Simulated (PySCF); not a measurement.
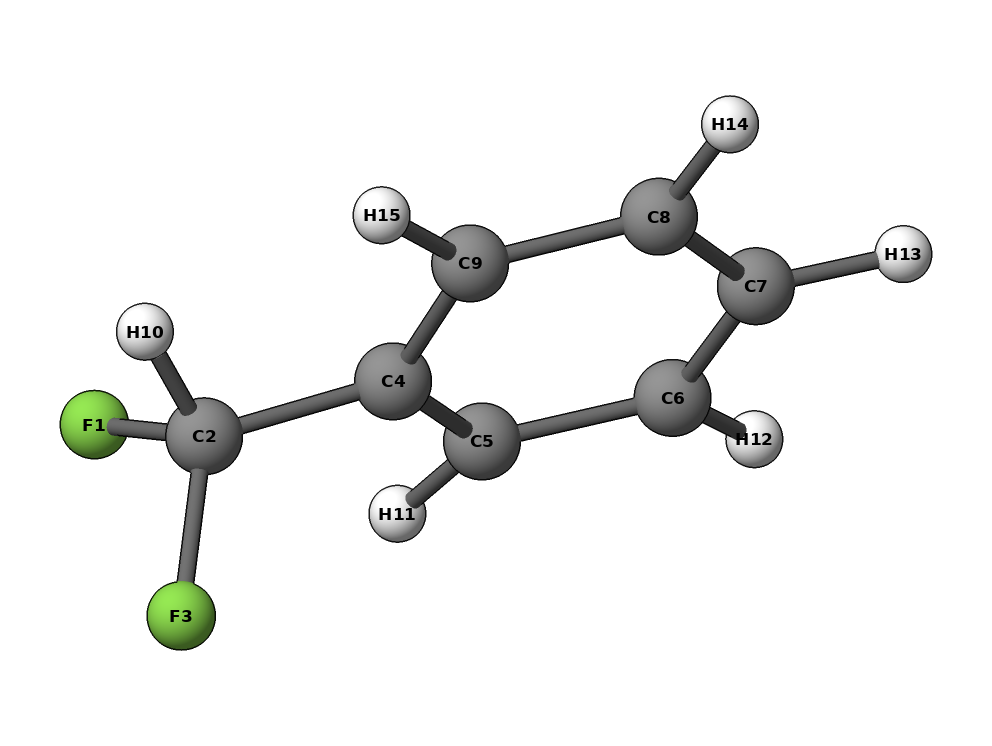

The questions are on isotropic NMR shieldings of the C atoms. Geometry: a frame of a GFN2-xTB molecular-dynamics simulation, not a minimum. Properties computed with GIAO PBE0/pcSseg-1 NMR shielding, non-relativistic, gas phase (PySCF 2.14.0).

Question: Which C atom is the most shielded (lowest chemical shift)?

Answer: C2 (63.1 ppm).

Question: Which C atom is the least shielded (highest chemical shift)?

Answer: C7 (47.3 ppm).

Question: How wide is the range of C shifts?

Answer: 15.8 ppm.

List the isotropic NMR shieldings of the C atoms.

```json
{"atom": "C2", "σ (ppm)": "63.1"}
{"atom": "C4", "σ (ppm)": "47.5"}
{"atom": "C5", "σ (ppm)": "49.6"}
{"atom": "C6", "σ (ppm)": "50.1"}
{"atom": "C7", "σ (ppm)": "47.3"}
{"atom": "C8", "σ (ppm)": "51.3"}
{"atom": "C9", "σ (ppm)": "48.1"}
```

Time and hardware: the PBE0/pcSseg-1 NMR shielding run behind this (15 atoms in its input) took 21 s (wall time) on one thread of Intel Xeon Platinum 8488C, with a peak memory of 0.83 GiB. The host was shared with other jobs, which can slow a run.
